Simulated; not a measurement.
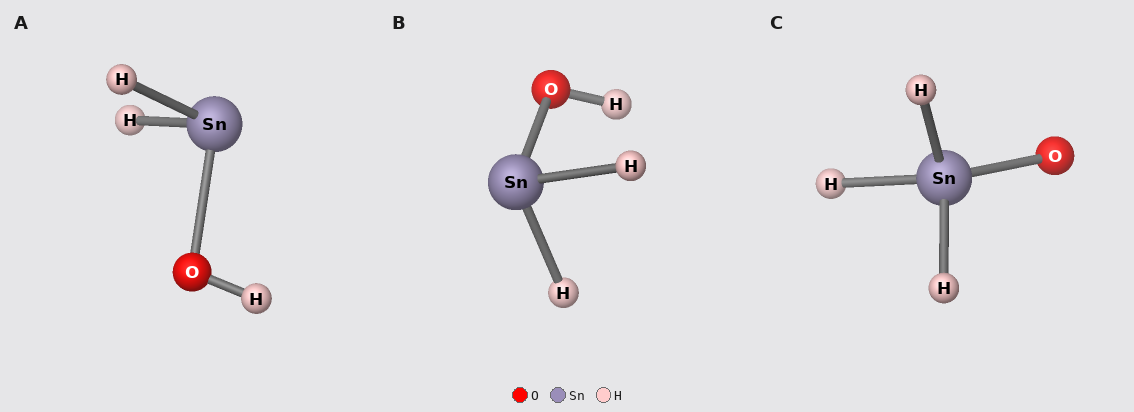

3 stationary structures of one formula. State: charge −1, singlet. Geometries: PBE0-D4/def2-TZVPD. Electronic energies: RHF-CCSD(T) (frozen core)/def2-TZVPPD, without zero-point energy. No frequency run is at hand to confirm each as a minimum.

**Which is lowest in energy, and by how much?**

B is lowest (Cs); A lies 2.8 kJ/mol above it (Cs), C lies 123.4 kJ/mol above it (C3v).

Run times: 3 timed runs behind this (CCSD(T)/def2-TZVPPD; inputs of 5 atoms) took 31 to 32 s of wall time each, on 2 threads of Arm Neoverse V1. The hosts were shared with other jobs. The program was a development build.
